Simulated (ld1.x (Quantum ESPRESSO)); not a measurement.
**A PAW potential for Eu, from input to tests**

Do these settings give a usable potential? It is generated, then checked for transferability, scattering, ghosts and hardness.

Program: ld1.x (Quantum ESPRESSO) 7.5. Reference atom: PBEsol, scalar-relativistic, spherical and spin-unpolarised. All values are calculated.

**1. The atom and the settings**

The settings as typed:

- element: europium (Eu, Z = 63)
- type: PAW
- frozen core: [Kr] 4d10
- valence charge: 17
- reference configuration: 4f7 5s2 5p6 5d0 6s2 6p0
- partial waves: 5s (bound): rcut 2.00, rcutus 2.20 bohr; 6s (bound): rcut 2.00, rcutus 2.20 bohr; 5p (bound): rcut 2.15, rcutus 2.60 bohr; 6p (bound, empty): rcut 2.15, rcutus 2.60 bohr; 5d (bound, empty): rcut 2.85, rcutus 3.15 bohr; 5d channel at 1.5 Ry: rcut 2.85, rcutus 3.15 bohr; 4f (bound): rcut 1.20, rcutus 1.50 bohr; 4f channel at 0.9 Ry: rcut 1.20, rcutus 1.50 bohr
- local potential: all-electron potential smoothed inside 1.75 bohr (lloc = -1)
- core correction: Bessel-smoothed model core inside 1.45 bohr
- augmentation charge: BG, radius 1.30 bohr

The nodes and maxima of the atom's own shells, from an earlier all-electron run, set the scale for the radii.

All-electron outer shells of the reference configuration (PBEsol, scalar-relativistic, ld1.x):

```json
{"shell": "4p", "level (eV)": "-258.03", "outermost node (bohr)": "0.30", "outermost maximum (bohr)": "0.55"}
{"shell": "4d", "level (eV)": "-134.71", "outermost node (bohr)": "0.27", "outermost maximum (bohr)": "0.57"}
{"shell": "5s", "level (eV)": "-44.70", "outermost node (bohr)": "0.67", "outermost maximum (bohr)": "1.23"}
{"shell": "5p", "level (eV)": "-23.79", "outermost node (bohr)": "0.72", "outermost maximum (bohr)": "1.41"}
{"shell": "6s", "level (eV)": "-3.64", "outermost node (bohr)": "1.67", "outermost maximum (bohr)": "3.60"}
{"shell": "4f", "level (eV)": "-2.76", "outermost node (bohr)": "–", "outermost maximum (bohr)": "0.60"}
{"shell": "5d", "level (eV)": "-1.57", "outermost node (bohr)": "0.82", "outermost maximum (bohr)": "2.16"}
{"shell": "6p", "level (eV)": "-1.18", "outermost node (bohr)": "2.02", "outermost maximum (bohr)": "4.86"}
```

**2. Generation**

File Eu.in:

```
 &input
   title='Eu', zed=63., rel=1, dft='PBESOL', iswitch=3,
   config='[Xe] 4f7 5d0 6s2 6p0',
   nld=4, rlderiv=3.40, eminld=-5.0, emaxld=5.0, deld=0.02
 /
 &inputp
   pseudotype=3, lpaw=.true., tm=.true., lloc=-1, rcloc=1.75,
   nlcc=.true., new_core_ps=.true., rcore=1.45,
   which_augfun='BG', rmatch_augfun=1.30,
   file_pseudopw='Eu.UPF', file_wfcaegen='ae.wfc', file_wfcncgen='nc.wfc', file_beta='beta', file_chi='chi', file_wfcusgen='us.wfc'
 /
8
5S  1  0   2.00   0.00  2.00  2.20  0.0
6S  2  0   2.00   0.00  2.00  2.20  0.0
5P  2  1   6.00   0.00  2.15  2.60  0.0
6P  3  1   0.00   0.00  2.15  2.60  0.0
5D  3  2   0.00   0.00  2.85  3.15  0.0
5D  3  2   0.00   1.50  2.85  3.15  0.0
4F  4  3   7.00   0.00  1.20  1.50  0.0
4F  4  3   0.00   0.90  1.20  1.50  0.0
 &test
   configts(1)='4f7 5s2 5p6 5d0 6s2 6p0'
 /
```

Started as:

```console
$ ld1.x < Eu.in > Eu.out
```

What the program wrote to Eu.out (without the banner and most projector matrices):

```text
     Program LD1 v.7.5
     --------------------------- All-electron run ----------------------------

     Eu
     scalar relativistic calculation

     atomic number is 63.00
     dft =PBESOL   lsd =0 sic =0 latt =0  beta=0.20 tr2=1.0E-14
     Exchange-correlation= PBESOL
                           (   1   4  10   8   0   0   0)
     mesh =1261 r(mesh) = 100.16965 a.u. xmin = -7.00 dx = 0.01250
     1 Ry =  13.60569312 eV, c = 137.03599908

     n l     nl                  e(Ry)          e(Ha)          e(eV)
     1 0     1S 1( 2.00)     -3553.7309     -1776.8654    -48350.9715
     2 0     2S 1( 2.00)      -583.5895      -291.7948     -7940.1398
     2 1     2P 1( 6.00)      -520.0039      -260.0019     -7075.0130
     3 0     3S 1( 2.00)      -128.4046       -64.2023     -1747.0340
     3 1     3P 1( 6.00)      -108.6199       -54.3100     -1477.8492
     4 0     4S 1( 2.00)       -25.4729       -12.7365      -346.5767
     4 1     4P 1( 6.00)       -18.9645        -9.4823      -258.0254
     3 2     3D 1(10.00)       -82.1628       -41.0814     -1117.8816
     5 0     5S 1( 2.00)        -3.2852        -1.6426       -44.6975
     5 1     5P 1( 6.00)        -1.7487        -0.8743       -23.7917
     4 2     4D 1(10.00)        -9.9012        -4.9506      -134.7128
     4 3     4F 1( 7.00)        -0.2026        -0.1013        -2.7562
     5 2     5D 1( 0.00)        -0.1157        -0.0579        -1.5748
     6 0     6S 1( 2.00)        -0.2676        -0.1338        -3.6408
     6 1     6P 1( 0.00)        -0.0867        -0.0433        -1.1793

     final scf error:  7.2E-15 reached in  32 iterations

     Etot =  -21680.610364 Ry,  -10840.305182 Ha, -294979.731335 eV

     Ekin =   23227.303023 Ry,   11613.651512 Ha,  316023.557008 eV
     Encl =  -52855.098254 Ry,  -26427.549127 Ha, -719130.246825 eV
     Eh   =    8423.628362 Ry,    4211.814181 Ha,  114609.302478 eV
     Exc  =    -476.443496 Ry,    -238.221748 Ha,   -6482.343996 eV

     normalization and overlap integrals

     s(1S/1S) =  1.000000  <r> =   0.0223  <r2> =    0.0007  r(max) =   0.0142
     s(2S/2S) =  1.000000  <r> =   0.0951  <r2> =    0.0107  r(max) =   0.0806
     s(2P/2P) =  1.000000  <r> =   0.0839  <r2> =    0.0086  r(max) =   0.0652
     s(3S/3S) =  1.000000  <r> =   0.2497  <r2> =    0.0712  r(max) =   0.2304
     s(3P/3P) =  1.000000  <r> =   0.2481  <r2> =    0.0713  r(max) =   0.2247
     s(4S/4S) =  1.000000  <r> =   0.5662  <r2> =    0.3618  r(max) =   0.5256
     s(4P/4P) =  1.000000  <r> =   0.5996  <r2> =    0.4089  r(max) =   0.5526
     s(3D/3D) =  1.000000  <r> =   0.2260  <r2> =    0.0600  r(max) =   0.1839
     s(5S/5S) =  1.000000  <r> =   1.3804  <r2> =    2.1459  r(max) =   1.2298
     s(5P/5P) =  1.000000  <r> =   1.6302  <r2> =    3.0283  r(max) =   1.4111
     s(4D/4D) =  1.000000  <r> =   0.6543  <r2> =    0.4971  r(max) =   0.5737
     s(4F/4F) =  1.000001  <r> =   0.9775  <r2> =    1.3478  r(max) =   0.5956
     s(5D/5D) =  1.000000  <r> =   3.3501  <r2> =   14.2201  r(max) =   2.1584
     s(6S/6S) =  1.000000  <r> =   4.2464  <r2> =   20.4952  r(max) =   3.6034
     s(6P/6P) =  1.000000  <r> =   5.9634  <r2> =   41.0214  r(max) =   4.8640

     ------------------------ End of All-electron run ------------------------

     --------------------- Generating PAW atomic setup --------------------

      Generating local potential from pseudized AE potential:
      Matching radius rcloc =   1.7500

      Local pseudo, rcloc= 1.745 Estimated cut-off energy=     8.20 Ry

      Computing core charge for nlcc:

       r > 1.47 : true rho core
      Core charge pseudized with two Bessel functions
      Integrated core pseudo-charge :   4.28
      Wfc-us  5S rcutus= 2.186  Estimated cut-off energy=    11.49 Ry
      Wfc-us  6S rcutus= 2.186  Estimated cut-off energy=    23.03 Ry
      Wfc-us  5P rcutus= 2.604  Estimated cut-off energy=    12.60 Ry
      Wfc-us  6P rcutus= 2.604  Estimated cut-off energy=    23.29 Ry
      Wfc-us  5D rcutus= 3.180  Estimated cut-off energy=    11.23 Ry
      Wfc-us  5D rcutus= 3.180  Estimated cut-off energy=    21.37 Ry
      Wfc-us  4F rcutus= 1.502  Estimated cut-off energy=    70.35 Ry
      Wfc-us  4F rcutus= 1.502  Estimated cut-off energy=   105.79 Ry

     Required augmentation: BG   radius:    1.300000
     Message from routine us2paw:
     WARNING: using Bloechl style augmentation functions is not a good idea, as analytical overlap are not implemented in pwscf: use BESSEL or GAUSS instead.
     Message from routine us2paw:
     WARNING: using Bloechl style augmentation functions is not a good idea, as analytical overlap are not implemented in pwscf: use BESSEL or GAUSS instead.
     Message from routine us2paw:
     WARNING: using Bloechl style augmentation functions is not a good idea, as analytical overlap are not implemented in pwscf: use BESSEL or GAUSS instead.
     Message from routine us2paw:
     WARNING: using Bloechl style augmentation functions is not a good idea, as analytical overlap are not implemented in pwscf: use BESSEL or GAUSS instead.
     [... 1 repeated line left out ...]
     WARNING: using Bloechl style augmentation functions is not a good idea, as analytical overlap are not implemented in pwscf: use BESSEL or GAUSS instead.
     [... 1 repeated line left out ...]
     WARNING: using Bloechl style augmentation functions is not a good idea, as analytical overlap are not implemented in pwscf: use BESSEL or GAUSS instead.
     [... 1 repeated line left out ...]
     WARNING: using Bloechl style augmentation functions is not a good idea, as analytical overlap are not implemented in pwscf: use BESSEL or GAUSS instead.
     [... 1 repeated line left out ...]
     WARNING: using Bloechl style augmentation functions is not a good idea, as analytical overlap are not implemented in pwscf: use BESSEL or GAUSS instead.
     [... 1 repeated line left out ...]
     WARNING: using Bloechl style augmentation functions is not a good idea, as analytical overlap are not implemented in pwscf: use BESSEL or GAUSS instead.
     [... 1 repeated line left out ...]
     WARNING: using Bloechl style augmentation functions is not a good idea, as analytical overlap are not implemented in pwscf: use BESSEL or GAUSS instead.
     [... 1 repeated line left out ...]
     WARNING: using Bloechl style augmentation functions is not a good idea, as analytical overlap are not implemented in pwscf: use BESSEL or GAUSS instead.
     [... 1 repeated line left out ...]
     WARNING: using Bloechl style augmentation functions is not a good idea, as analytical overlap are not implemented in pwscf: use BESSEL or GAUSS instead.
     [... 1 repeated line left out ...]
     WARNING: using Bloechl style augmentation functions is not a good idea, as analytical overlap are not implemented in pwscf: use BESSEL or GAUSS instead.
     [... 1 repeated line left out ...]
     WARNING: using Bloechl style augmentation functions is not a good idea, as analytical overlap are not implemented in pwscf: use BESSEL or GAUSS instead.
     [... 1 repeated line left out ...]
     WARNING: using Bloechl style augmentation functions is not a good idea, as analytical overlap are not implemented in pwscf: use BESSEL or GAUSS instead.
     [... 1 repeated line left out ...]
     WARNING: using Bloechl style augmentation functions is not a good idea, as analytical overlap are not implemented in pwscf: use BESSEL or GAUSS instead.
     [... 1 repeated line left out ...]
     WARNING: using Bloechl style augmentation functions is not a good idea, as analytical overlap are not implemented in pwscf: use BESSEL or GAUSS instead.
     [... 1 repeated line left out ...]
     WARNING: using Bloechl style augmentation functions is not a good idea, as analytical overlap are not implemented in pwscf: use BESSEL or GAUSS instead.
     [... 1 repeated line left out ...]
     WARNING: using Bloechl style augmentation functions is not a good idea, as analytical overlap are not implemented in pwscf: use BESSEL or GAUSS instead.
     [... 1 repeated line left out ...]
     WARNING: using Bloechl style augmentation functions is not a good idea, as analytical overlap are not implemented in pwscf: use BESSEL or GAUSS instead.
     [... 1 repeated line left out ...]
     WARNING: using Bloechl style augmentation functions is not a good idea, as analytical overlap are not implemented in pwscf: use BESSEL or GAUSS instead.
     [... 1 repeated line left out ...]
     WARNING: using Bloechl style augmentation functions is not a good idea, as analytical overlap are not implemented in pwscf: use BESSEL or GAUSS instead.
     [... 1 repeated line left out ...]
     WARNING: using Bloechl style augmentation functions is not a good idea, as analytical overlap are not implemented in pwscf: use BESSEL or GAUSS instead.
     [... 1 repeated line left out ...]
     WARNING: using Bloechl style augmentation functions is not a good idea, as analytical overlap are not implemented in pwscf: use BESSEL or GAUSS instead.
     [... 1 repeated line left out ...]
     WARNING: using Bloechl style augmentation functions is not a good idea, as analytical overlap are not implemented in pwscf: use BESSEL or GAUSS instead.
     [... 1 repeated line left out ...]
     WARNING: using Bloechl style augmentation functions is not a good idea, as analytical overlap are not implemented in pwscf: use BESSEL or GAUSS instead.
     [... 1 repeated line left out ...]
     WARNING: using Bloechl style augmentation functions is not a good idea, as analytical overlap are not implemented in pwscf: use BESSEL or GAUSS instead.
     [... 1 repeated line left out ...]
     WARNING: using Bloechl style augmentation functions is not a good idea, as analytical overlap are not implemented in pwscf: use BESSEL or GAUSS instead.
     [... 1 repeated line left out ...]
     WARNING: using Bloechl style augmentation functions is not a good idea, as analytical overlap are not implemented in pwscf: use BESSEL or GAUSS instead.
     [... 1 repeated line left out ...]
     WARNING: using Bloechl style augmentation functions is not a good idea, as analytical overlap are not implemented in pwscf: use BESSEL or GAUSS instead.
     Gaussians generated with zeta:    19.991217

     Estimated PAW energy = -634.456206 Ryd

     The PAW screened D coefficients
     8.35302     3.72714     0.00000     0.00000     0.00000     0.00000
     0.00000     0.00000
     3.72714     1.56519     0.00000     0.00000     0.00000     0.00000
     0.00000     0.00000
     0.00000     0.00000     0.65669     0.84226     0.00000     0.00000
     0.00000     0.00000
     0.00000     0.00000     0.84226     0.40935     0.00000     0.00000
     0.00000     0.00000
     0.00000     0.00000     0.00000     0.00000     0.02442     0.35139
     0.00000     0.00000
     0.00000     0.00000     0.00000     0.00000     0.35139     0.07500
     0.00000     0.00000
     0.00000     0.00000     0.00000     0.00000     0.00000     0.00000
    -2.08832    -1.21826
     0.00000     0.00000     0.00000     0.00000     0.00000     0.00000
    -1.21826    -0.92592

     The PAW descreened D coefficients (US)
    -9.23511    -5.14856     0.00000     0.00000     0.00000     0.00000
     0.00000     0.00000
    -5.14856    -2.59268     0.00000     0.00000     0.00000     0.00000
     0.00000     0.00000
     0.00000     0.00000     5.39492    -3.12262     0.00000     0.00000
     0.00000     0.00000
     0.00000     0.00000    -3.12262    -2.66658     0.00000     0.00000
     0.00000     0.00000
     0.00000     0.00000     0.00000     0.00000     3.80589    -3.51518
     0.00000     0.00000
     0.00000     0.00000     0.00000     0.00000    -3.51518   -15.38371
     0.00000     0.00000
     0.00000     0.00000     0.00000     0.00000     0.00000     0.00000
    15.37755     8.45992
     0.00000     0.00000     0.00000     0.00000     0.00000     0.00000
     8.45992     4.45285

     ------------------- End of pseudopotential generation -------------------

     [... the all-electron block is printed once more ...]


     Computing logarithmic derivative in   3.40633
     Computing logarithmic derivative in   3.40633
     Computing the partial wave expansion
     R is outside the sphere for l=    0 j= 0.00
     R is outside the sphere for l=    0 j= 0.00
     R is outside the sphere for l=    1 j= 0.00
     R is outside the sphere for l=    1 j= 0.00
     R is outside the sphere for l=    2 j= 0.00
     R is outside the sphere for l=    2 j= 0.00
     R is outside the sphere for l=    3 j= 0.00
     R is outside the sphere for l=    3 j= 0.00

     ---------------------- Testing the pseudopotential ----------------------

     Eu
     scalar relativistic calculation

     atomic number is 63.00   valence charge is 17.00
     dft = SLA  PW   PSX  PSC   lsd =0 sic =0 latt =0  beta=0.20 tr2=1.0E-14
     mesh =1261 r(mesh) = 100.16965 xmin = -7.00 dx = 0.01250

     n l     nl             e AE (Ry)        e PS (Ry)    De AE-PS (Ry)
     4 3     4F   1( 7.00)       -0.20258       -0.20270        0.00012
     1 0     5S   1( 2.00)       -3.28520       -3.28525        0.00005
     2 1     5P   1( 6.00)       -1.74866       -1.74873        0.00007
     3 2     5D   1( 0.00)       -0.11575       -0.11579        0.00004
     2 0     6S   1( 2.00)       -0.26760       -0.26762        0.00002
     3 1     6P   1( 0.00)       -0.08668       -0.08669        0.00002

     eps = 4.2E-15  iter = 14

     Etot =  -21680.610364 Ry,  -10840.305182 Ha, -294979.731335 eV
     Etotps =  -634.456207 Ry,    -317.228104 Ha,   -8632.216455 eV

     Ekin =     370.218832 Ry,     185.109416 Ha,    5037.083811 eV
     Encl =    -705.557648 Ry,    -352.778824 Ha,   -9599.600842 eV
     Ehrt =     177.325918 Ry,      88.662959 Ha,    2412.642022 eV
     Ecxc =    -476.443308 Ry,    -238.221654 Ha,   -6482.341446 eV
     (Ecc =      -6.230188 Ry,      -3.115094 Ha,     -84.766024 eV)

     ---------------------- End of pseudopotential test ----------------------
```

Run time: 3 s. Hardware: 1 thread of Neoverse-N1, shared host. (Generation and the later configuration tests together.)

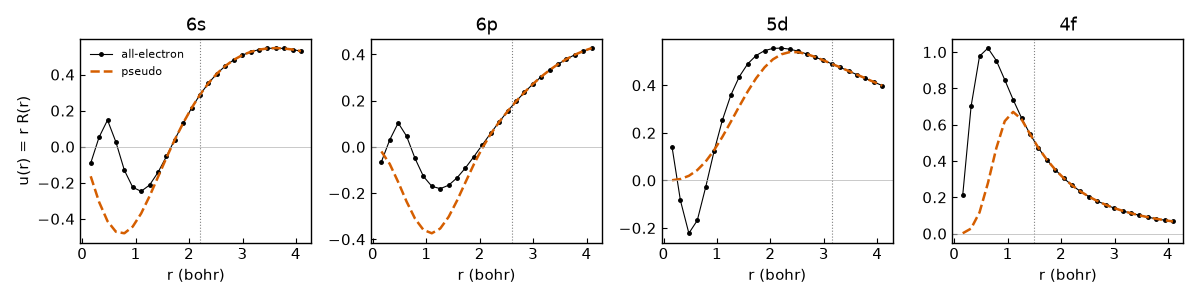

All-electron and pseudo partial waves (6s, 6p, 5d, 4f), with the matching radii dotted. The curves join 26 sampled radii, too few to resolve the innermost nodes.

(Continued in part 2 of 2.)
